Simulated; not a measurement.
# Zr2COS MXene monolayer in a perpendicular field

Aim: how the Zr2COS MXene monolayer screens a field along its normal, and what the field does to its bands. A positive field points along +c.

Main program and level: unnamed code; plane-wave DFT, PBE-D3(BJ), built-in PAW, in the first sound run; inputs show where later runs differ.

## (1) Starting point

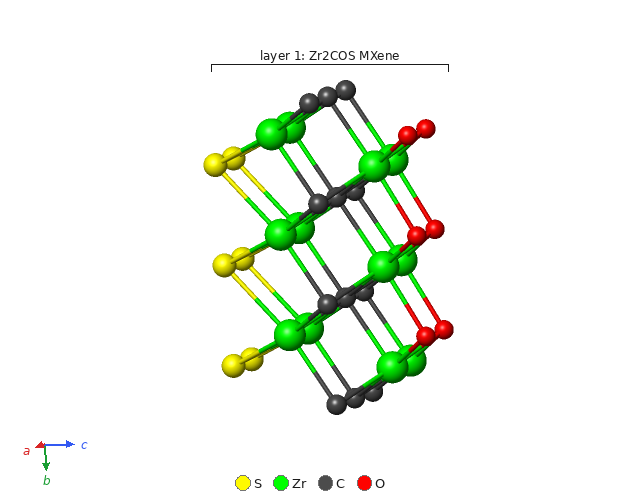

The starting structure, seen from the side, with the c axis across the page (sulfur yellow, zirconium green, carbon dark grey, oxygen red). 2×3×1 cells are drawn. Some periodic images of atoms are drawn too.

The cell holds 5 atoms: 1 S, 2 Zr, 1 C and 1 O. Its edges and angles: a = 3.289 Å, b = 3.289 Å, c = 23.587 Å, α = 90.0°, β = 90.0°, γ = 120.0°. Vacuum lies along c.

## (2) Relaxing the slab

The starting cell is a guess, so the in-plane lattice and the atoms are relaxed first, with the slab cut off from its images along the normal. The program lengthens the vector along the normal by itself, so c and the volume that it reports differ from the typed ones.

input.yaml

```yaml
crystal:
  lattice:
    - [3.289, 0.0, 0.0]
    - [-1.6445, 2.848357553, 0.0]
    - [0.0, 0.0, 23.5866226631]
  atoms:
    - { symbol: S, position: [0.3333333333, 0.6666666667, 0.3815722212] }
    - { symbol: Zr, position: [0.6666666667, 0.3333333333, 0.4584122808] }
    - { symbol: C, position: [0.0, 0.0, 0.5134329505] }
    - { symbol: Zr, position: [0.3333333333, 0.6666666667, 0.5684536201] }
    - { symbol: O, position: [0.6666666667, 0.3333333333, 0.6184277788] }
  periodic: [true, true, false]
kpoints:
  mp_grid: { grid: [12, 12, 1] }
hamiltonian:
  xc: pbe
  dispersion: d3bj
scf:
  occupations: { method: fermi_dirac, width: 0.05 }
  convergence: { dr2_threshold: 1.0e-09 }
relax:
  f_tol: 0.004
  max_steps: 90
  cell: {}
output:
  write_potential: true
  write_density: true
  volumetric_format: npy
```

The run is started by

```console
> dft run input.yaml --threads 4 --pin off --max-ram 6144MiB --backend cpu --events-out ev --progress --plain --runs-dir out
```

Numbers of over 12 decimals in the logs are rounded to 6 here.

The program printed:

```text
Warning: crystal.periodic: the lattice vector that does not repeat stood 0.000° off the slab's normal, 23.587 Å along it as the deck builds it. The run solves the slab on a vector along the normal, 34.973 Å long, with every atom where it was (on the deck's vector they left 18.00 Å outside them, and the widest stretch free of ions among them is 1.81 Å). A fractional position that the run reports is one of the run's ce [...]
Warning: relax.cell: scf.convergence.dr2_threshold = 1e-9 eV is looser than the 2.05809757517e-10 eV advised for a relaxation that steers and ends on the stress (1e-10 eV for each atom of the cell: 5, times the square of relax.cell.stress_2d_tol = 0.05 N/m over 15.6 Å (the atoms' height at the walk's start and 5 Å past either face), 3.208e-2 GPa, over a crystal's default 0.05). What an SCF threshold leaves in a stress goes as its square root, and in the free energy as the threshold itself, and one threshold admits the most on a small cell: [figures from the program's tests cut] Set scf.convergence.dr2_threshold to 2.05809757517e-10 eV or tighter. [rest of the remark cut]
crystal.periodic: the lattice vector that does not repeat stood 0.000° off the slab's normal, 23.587 Å along it as the deck builds it. The run solves the slab on a vector along the normal, 34.973 Å long, with every atom where it was (on the deck's vector they left 18.00 Å outside them, and the widest stretch free of ions among them is 1.81 Å). A fractional position that the run reports is one of the run's cell, which [...]
Engine: dft, aarch64-unknown-linux-gnu
Pseudopotentials: kind: paw
Pseudopotential: S, paw, valence charge 6, recommended cutoff 420 eV (normal), S.paw
Pseudopotential: Zr, paw, valence charge 12, recommended cutoff 420 eV (normal), Zr.paw
Pseudopotential: C, paw, valence charge 4, recommended cutoff 420 eV (normal), C.paw
Pseudopotential: O, paw, valence charge 6, recommended cutoff 420 eV (normal), O.paw
Functional definition: PBE
  parameter kappa = 0.804
  parameter beta = 0.066725
  exchange = pbe_x(kappa = kappa, mu = beta*pi^2/3)
  correlation = pbe_c(beta = beta)
Crystal: 5 atoms, lattice volume = 327.638 Å³
Basis set: ecut = 420 eV, 6537 PW (Γ), exchange–correlation on 48×48×480 points (8 copies of the dense FFT grid, shifted against one another)
Bands: 25, of which v1, the nominal top of the filled ones, is band 20 counted from 1 (19 counted from 0)
Symmetry: 6 space group operations
Space group: P3m1 (ITA 156), of the structure as read, at distance tolerance 6.9e-5 Å
k-points: 19 of 144 (time reversal used)
Non-local potential: S, projectors of the file, l = 0: 2, l = 1: 2, l = 2: 2
Non-local potential: Zr, projectors of the file, l = 0: 3, l = 1: 2, l = 2: 2, l = 3: 2
Non-local potential: C, projectors of the file, l = 0: 2, l = 1: 2, l = 2: 1
Non-local potential: O, projectors of the file, l = 0: 2, l = 1: 2, l = 2: 1
PAW form: soft (Blöchl's): semilocal exchange-correlation on the pseudo side does not see the compensation charge
PAW one-centre angular grid: S, 110 points (default); XC on 64 Gauss nodes
PAW one-centre angular grid: Zr, 590 points (default); XC on 64 Gauss nodes
PAW one-centre angular grid: C, 110 points (default); XC on 64 Gauss nodes
PAW one-centre angular grid: O, 110 points (default); XC on 64 Gauss nodes
Initial density: superposition of atomic densities (neutral atoms: chi_scale 0, normalization atom), corrected by the library's trained network
Initial wavefunctions: pseudopotential atomic-orbital guess
Functional: x = pbe(κ = 0.804, μ = 0.219515), c = pbe(β = 0.066725)
SCF iter   1: F=—  HF=-10094.652741 eV  |F-HF|=—  |Δ(HF+E_count)|=         —  Δρ=2.30e-3  dr2=6.41e-2  ethr=1.77e-3  ⟨swp⟩=11.8  Hψ=3710  notcnv=0
preconditioner: auto → LDOS  [insulator: Δε(μ)=0.265 eV  Ē_g=8.171 eV  σ=0.050 eV  W_gap=0.57  n_scr=20 (ndim 8)  ℏωp=10.0 eV  f_vac=0.746  D(μ)=1.35/eV (n_scr^D=8)  ε∞_Penn≈2.5  β→1.0]
SCF iter   2: F=—  HF=-10094.658772 eV  |F-HF|=—  |Δ(HF+E_count)|=   6.03e-3  Δρ=2.34e-3  dr2=9.51e-2  ethr=1.60e-4  ⟨swp⟩=3.4  Hψ=1167  notcnv=0  defer=4
SCF iter   3: F=—  HF=-10094.649902 eV  |F-HF|=—  |Δ(HF+E_count)|=   8.87e-3  Δρ=5.21e-4  dr2=1.58e-3  ethr=1.60e-4  ⟨swp⟩=2.3  Hψ=732  notcnv=0  defer=4
SCF iter   4: F=—  HF=-10094.650221 eV  |F-HF|=—  |Δ(HF+E_count)|=   3.19e-4  Δρ=2.98e-4  dr2=4.03e-4  ethr=3.95e-6  ⟨swp⟩=3.1  Hψ=1009  notcnv=0  defer=4
SCF iter   5: F=—  HF=-10094.650122 eV  |F-HF|=—  |Δ(HF+E_count)|=   9.85e-5  Δρ=7.43e-5  dr2=2.07e-5  ethr=1.01e-6  ⟨swp⟩=3.6  Hψ=1067  notcnv=0  defer=4
SCF iter   6: F=—  HF=-10094.650113 eV  |F-HF|=—  |Δ(HF+E_count)|=   9.06e-6  Δρ=4.95e-5  dr2=9.18e-6  ethr=5.17e-8  ⟨swp⟩=3.1  Hψ=997  notcnv=0  defer=4
SCF iter   7: F=—  HF=-10094.650109 eV  |F-HF|=—  |Δ(HF+E_count)|=   4.05e-6  Δρ=1.22e-5  dr2=7.06e-7  ethr=2.29e-8  ⟨swp⟩=3.3  Hψ=1001  notcnv=0  defer=4
SCF iter   8: F=—  HF=-10094.650035 eV  |F-HF|=—  |Δ(HF+E_count)|=   7.44e-5  Δρ=7.80e-6  dr2=2.93e-7  ethr=1.76e-9  ⟨swp⟩=3.1  Hψ=994  notcnv=0  defer=4
SCF iter   9: F=—  HF=-10094.650035 eV  |F-HF|=—  |Δ(HF+E_count)|=   1.08e-8  Δρ=2.88e-6  dr2=3.49e-8  ethr=7.32e-10  ⟨swp⟩=3.5  Hψ=1052  notcnv=0  defer=4
SCF iter  10: F=-10094.650035 eV  HF=-10094.650035 eV  |F-HF|=1.81e-9  |Δ(HF+E_count)|=   1.17e-8  Δρ=4.45e-7  dr2=9.96e-10  ethr=2.50e-12  ⟨swp⟩=11.8  Hψ=4872  notcnv=0
SCF 1 converged in 10 iterations: F = -10094.650035 eV  dr2 = 9.96e-10
  greatest PAW one-centre occupation: 0.996 electrons in one spin orbital (limit 2), on the Zr atom at site 1 (counted from 0), in its partial waves of l = 0
relax step   1: F+E_penalty+E_count = -10094.65003484 eV  Δ(F+E_penalty+E_count) = +0.000e0 eV  max|allowed force component| = 4.585e0 eV/Å  Δτ_max = 0.0000 Å  P = +1.374 N/m  Ω = 327.638 Å³  fix = [c, alpha, beta]  reactions: c +0.000 N/m  (10 SCF iters, accepted)
Crystal: 5 atoms, lattice volume = 339.703 Å³
Basis set: ecut = 420 eV, 6717 PW (Γ), exchange–correlation on 48×48×480 points (8 copies of the dense FFT grid, shifted against one another)
Initial density: handed on by an earlier stage of this run
Initial wavefunctions: those handed on with the density
SCF iter   1: F=—  HF=-10095.487909 eV  |F-HF|=—  |Δ(HF+E_count)|=         —  Δρ=1.28e-2  dr2=2.64e0  ethr=3.10e-3  ⟨swp⟩=15.9  Hψ=3662  notcnv=0
preconditioner: auto → LDOS  [insulator: Δε(μ)=0.179 eV  Ē_g=8.540 eV  σ=0.050 eV  W_gap=0.58  n_scr=20 (ndim 8)  ℏωp=9.9 eV  f_vac=0.750  D(μ)=0.53/eV (n_scr^D=4)  ε∞_Penn≈2.3  β→1.0]
[...]
[... from here on, the SCF cycles and remarks between the steps are left out ...]
relax step   4: F+E_penalty+E_count = -10095.30973680 eV  Δ(F+E_penalty+E_count) = -9.055e-2 eV  max|allowed force component| = 1.492e-1 eV/Å  Δτ_max = 0.1185 Å  P = +1.280 N/m  Ω = 338.734 Å³  energy of the carried Pulay correction = -3.614e-3 eV  fix = [c, alpha, beta]  reactions: c +0.000 N/m  (10 SCF iters, accepted)
relax step   5: F+E_penalty+E_count = -10095.31280584 eV  Δ(F+E_penalty+E_count) = -3.069e-3 eV  max|allowed force component| = 5.631e-2 eV/Å  Δτ_max = 0.0115 Å  P = -0.263 N/m  Ω = 342.528 Å³  energy of the carried Pulay correction = -4.822e-3 eV  fix = [c, alpha, beta]  reactions: c -0.000 N/m  (9 SCF iters, accepted)
relax step   6: F+E_penalty+E_count = -10095.31297235 eV  Δ(F+E_penalty+E_count) = -1.665e-4 eV  max|allowed force component| = 8.447e-2 eV/Å  Δτ_max = 0.0052 Å  P = +0.124 N/m  Ω = 341.871 Å³  energy of the carried Pulay correction = -4.614e-3 eV  fix = [c, alpha, beta]  (7 SCF iters, rejected (line search))
relax step   7: F+E_penalty+E_count = -10095.31314523 eV  Δ(F+E_penalty+E_count) = -3.394e-4 eV  max|allowed force component| = 4.750e-3 eV/Å  Δτ_max = 0.0023 Å  P = -0.075 N/m  Ω = 342.105 Å³  energy of the carried Pulay correction = -4.688e-3 eV  fix = [c, alpha, beta]  reactions: c -0.000 N/m  (7 SCF iters, accepted)
relax step   8: F+E_penalty+E_count = -10095.31322799 eV  Δ(F+E_penalty+E_count) = -8.276e-5 eV  max|allowed force component| = 1.002e-3 eV/Å  Δτ_max = 0.0011 Å  P = -0.000 N/m  Ω = 341.898 Å³  energy of the carried Pulay correction = -4.623e-3 eV  fix = [c, alpha, beta]  reactions: c -0.000 N/m  (6 SCF iters, accepted)
relax step   9: F+E_penalty+E_count = -10095.31943994 eV  Δ(F+E_penalty+E_count) = -6.212e-3 eV  max|allowed force component| = 2.186e-3 eV/Å  Δτ_max = 0.0000 Å  P = +0.122 N/m  Ω = 341.898 Å³  fix = [c, alpha, beta]  reactions: c +0.000 N/m  stress off target by 1.22e-1 N/m on what of the cell is left free  SCF on the basis re-selected at this cell (its energy is not comparable with the rows above)  (6 SCF iters)
relax step  10: F+E_penalty+E_count = -10095.31937835 eV  Δ(F+E_penalty+E_count) = +6.159e-5 eV  max|allowed force component| = 2.676e-4 eV/Å  Δτ_max = 0.0011 Å  P = +0.005 N/m  Ω = 342.196 Å³  energy of the carried Pulay correction = -9.619e-5 eV  fix = [c, alpha, beta]  reactions: c +0.000 N/m  (6 SCF iters, accepted)
iter 1 solved again at ethr=1.69e-7 eV; its pass at ethr=3.10e-3 eV (dr2=6.77e-5 eV) is discarded
SCF iter   1: F=—  HF=-10095.319524 eV  |F-HF|=—  |Δ(HF+E_count)|=         —  Δρ=3.59e-6  dr2=6.19e-9  ethr=1.69e-7  ⟨swp⟩=6.6  Hψ=5764  notcnv=0
eigensolver tolerance schedule: the retry pair's looser diagonalisation over-reported the residual by 10942.26 of it (diagonalisation noise at 1.48 of the residual, at the tolerance the schedule requests for it); recorded, not acted on — ethr = c·dr2/N_el stays at c = 1.0e-1
preconditioner: auto → LDOS  [insulator: Δε(μ)=0.130 eV  Ē_g=8.378 eV  σ=0.050 eV  W_gap=0.50  n_scr=20 (ndim 8)  ℏωp=9.8 eV  f_vac=0.755  D(μ)=0.67/eV (n_scr^D=6)  ε∞_Penn≈2.4  β→1.0]
SCF iter   2: F=—  HF=-10095.319485 eV  |F-HF|=—  |Δ(HF+E_count)|=   3.89e-5  Δρ=1.75e-6  dr2=2.13e-8  ethr=1.55e-11  ⟨swp⟩=6.5  Hψ=2130  notcnv=0
SCF iter   3: F=—  HF=-10095.319485 eV  |F-HF|=—  |Δ(HF+E_count)|=   2.11e-9  Δρ=3.92e-7  dr2=1.74e-9  ethr=1.55e-11  ⟨swp⟩=3.4  Hψ=939  notcnv=0
SCF iter   4: F=-10095.319485 eV  HF=-10095.319485 eV  |F-HF|=3.36e-8  |Δ(HF+E_count)|=   3.30e-8  Δρ=1.75e-7  dr2=2.42e-10  ethr=2.50e-12  ⟨swp⟩=16.1  Hψ=4230  notcnv=0
SCF 11 converged in 4 iterations: F = -10095.319485 eV  dr2 = 2.42e-10
relax step  11: F+E_penalty+E_count = -10095.31948522 eV  Δ(F+E_penalty+E_count) = -1.069e-4 eV  max|allowed force component| = 2.528e-4 eV/Å  Δτ_max = 0.0000 Å  P = +0.006 N/m  Ω = 342.196 Å³  fix = [c, alpha, beta]  reactions: c +0.000 N/m  stress off target by 6.15e-3 N/m on what of the cell is left free  SCF on the basis re-selected at this cell (its energy is not comparable with the rows above)  (4 SCF iters)
basis re-selected at this cell: Δ(F+E_penalty+E_count) = -1.069e-4 eV, ΔP = +0.001 N/m vs the last step (what re-selecting the basis moved, of the pressure what is left beyond the Pulay correction that the steps carried, after the strain that the cell walked since its last selection, with what the two solves' SCF thresholds leave and, on support functions, any second-order correction that the steps lacked; it is no m [...]
WARN: The output density's exchange-correlation potential varies sharply where the density is thin. Do not read a vacuum level from v_tot or v_xc, or from such a field of the output density. On a cell that repeats whose density bears no net charge and no dipole along the vacuum's axis use v_es (v_loc + v_h of the components); under efield.dipole_correction with no amplitude use v_es + v_field, which holds any externa [...]
SCF converged after 4 iterations
Free energy (F): -10095.319485 eV
Harris-Foulkes:  -10095.319485 eV  (|F-HF|=3.36e-8)
Internal energy: -10095.314141 eV  (E = F + TS)
E sigma→0 (E₀):  -10095.316813 eV
Entropy (-TS):   -0.005344 eV (-1.069 meV/atom)
Fermi energy:    -5.427055 eV
--- Per-component energies (eV) ---
  E_band       = -872.817526
  E_kinetic    = 1039.341843
  E_local      = -99591.953828  (includes V_loc(G=0)·N_el)
  E_nonlocal   = 257.575446
  E_hartree    = 49127.138858
  E_xc         = -545.545109
  E_vxc        = -627.191019  (∫ρ·V_xc dr)
  E_paw        = -6763.221005  (= ΣΔE_a)
  E_vpaw       = -204.869180  (= ΣTr[D̂ρ^β])
  E_aug_tail   = 0.002480  (compensation charges beyond the density's cutoff)
  E_ewald      = 46382.650035
  E_disp       = -1.302859  (pairwise vdW)
  E_smearing   = -0.005344  (= −TS)
  E_closure    = -0.000000  (closes the sum)
  Σ components = -10095.319485   (vs F -10095.319485, Δ=0.00e0)
--- Forces (eV/Å), atoms counted from 1 ---
  atom   1  S      0.00000000    -0.00000000     0.00000954
  atom   2  Zr    -0.00000000     0.00000000     0.00025362
  atom   3  C      0.00000000     0.00000000    -0.00018545
  atom   4  Zr     0.00000000     0.00000000    -0.00007245
  atom   5  O      0.00000000     0.00000000    -0.00000104
  max |Σ_I F_I| component: 4.22e-6 eV/Å
--- 2D stress c σ (N/m, compression-positive) ---
        0.006146       0.000000      -0.000000
       -0.000000       0.006146       0.000000
       -0.000000       0.000000       0.000000
  P = ½ c Tr σ = 0.0061 N/m
--- Band table (eV; the first three rows and the last of 19) ---
  k-point 0: bands = [... 16 lower, -7.5320, -6.5158, -5.2068, -5.2068, -4.1119, -4.1119, -3.8919, -2.6045, ... 1 higher]
  k-point 1: bands = [... 16 lower, -7.5120, -6.3807, -5.8120, -5.5361, -4.2154, -3.7625, -3.5368, -2.6367, ... 1 higher]
  k-point 2: bands = [... 16 lower, -7.4929, -7.1071, -6.1564, -5.9785, -4.5750, -3.3098, -3.0187, -2.6113, ... 1 higher]
  k-point 18: bands = [... 16 lower, -8.5018, -7.9286, -7.6198, -7.5149, -3.5112, -3.0234, -2.3351, -1.9029, ... 1 higher]
  the weakly bound empty levels are not read free of the cell's end (no_gap_told)
--- Relaxed structure (9 steps of the walk, 8 accepted, 2 SCFs on fresh bases) ---
  F+E_penalty+E_count = -10095.31948522 eV   max|allowed force component| = 2.528e-4 eV/Å   (the final SCF, on the basis selected at the relaxed cell)
  cell:  # Å, volume = 342.1962 Å³
    - [3.361277, 5.349558354047333e-18, 0]
    - [-1.680638, 2.910951, 0]
    - [0, 0, 34.973245]
  atoms:
    - { symbol: S, position: [0.333333, 0.666667, 0.262039] }
    - { symbol: Zr, position: [0.666667, 0.333333, 0.307893] }
    - { symbol: C, position: [0, 0, 0.345936] }
    - { symbol: Zr, position: [0.333333, 0.666667, 0.385951] }
    - { symbol: O, position: [0.666667, 0.333333, 0.411407] }
```

Wall time 44 s (4 threads of Arm Neoverse V2, shared host); peak memory 0.68 GiB.

The steps of the relaxation:

| step | energy less that of the first step (eV) | largest force component (eV/Å) | volume (Å³) |
| --- | --- | --- | --- |
| 1 | 0.0000 | 4.5854 | 327.64 |
| 2 | -0.4659 | 2.7405 | 339.70 |
| 3 | -0.5692 | 0.8819 | 352.36 |
| 4 | -0.6597 | 0.1492 | 338.73 |
| 5 | -0.6628 | 0.0563 | 342.53 |
| 6 | -0.6629 | 0.0845 | 341.87 |
| 7 | -0.6631 | 0.0047 | 342.11 |
| 8 | -0.6632 | 0.0010 | 341.90 |
| 9* | -0.6694 | 0.0022 | 341.90 |
| 10 | -0.6693 | 0.0003 | 342.20 |
| 11* | -0.6694 | 0.0003 | 342.20 |

Relaxation steps marked * repeat the geometry before them on a plane-wave basis chosen anew for their cell, so energy and pressure can jump there. Relaxation step 6 was tried and not accepted.

Forces are held to the 6 operations that the run works with; a distortion that breaks them can't arise in this run.

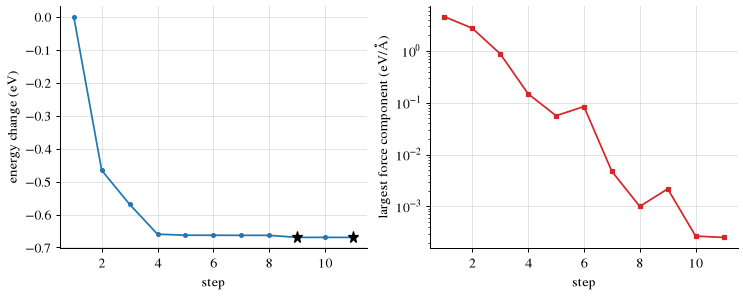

Energy and largest force along the relaxation. Stars mark steps on a basis chosen anew.

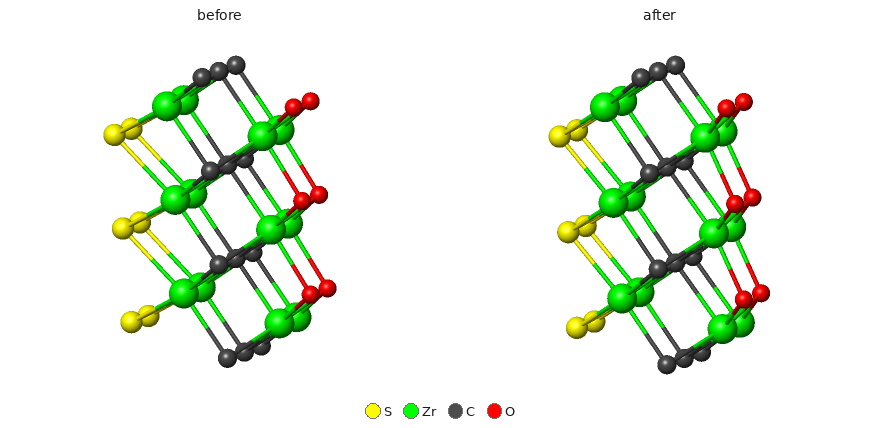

The structure before and after the relaxation, drawn at the same scale.

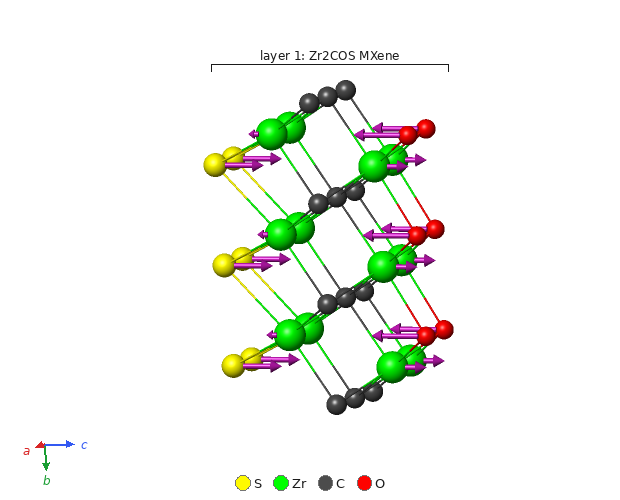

Displacements in the relaxation, exaggerated, measured against the changing cell; the longest in the cell stands for 0.20 Å. 2×3×1 cells are drawn. Some periodic images of atoms are drawn too.

| cell as run | before | after | change |
| --- | --- | --- | --- |
| a (Å) | 3.289 | 3.361 | +2.2 % |
| b (Å) | 3.289 | 3.361 | +2.2 % |

The atoms that moved most (Å, along periodic axes as changes of fractional coordinates times the final cell, across vacuum about the mean position):

| atom | dx | dy | dz | length |
| --- | --- | --- | --- | --- |
| O5 | 0.000 | 0.000 | -0.198 | 0.198 |
| S1 | 0.000 | 0.000 | 0.164 | 0.164 |
| Zr4 | 0.000 | 0.000 | 0.090 | 0.090 |
| Zr2 | 0.000 | 0.000 | -0.044 | 0.044 |
| C3 | 0.000 | 0.000 | -0.012 | 0.012 |

The relaxed structure:

```xyz
5
Lattice="3.3613 0.0000 0.0000 -1.6806 2.9110 0.0000 0.0000 0.0000 34.9732" Properties=species:S:1:pos:R:3
S     0.0000    1.9406    9.1643
Zr    1.6806    0.9703   10.7680
C     0.0000    0.0000   12.0985
Zr    0.0000    1.9406   13.4980
O     1.6806    0.9703   14.3882
```

Numbers from this step:

```
energy at zero smearing : -10095.3168 eV
```

The lattice constant a goes from 3.289 to 3.361 Å.

[end of part 1 of 3]

[Logs are printed without paths, hosts, clocks, repeated set-up lines and the standing remarks that a program may print on its own settings, such as how far it seeks lower states.]

[Hosts, paths, dates, database ids (printed as entryN), source tags and the programs' standing remarks are cut or masked in the printed files.]

[Maps of the electrostatic potential energy from the program leave out the sawtooth potential of an applied field or a dipole correction, so their vacuum need not be flat; planar profiles and work functions include it.]
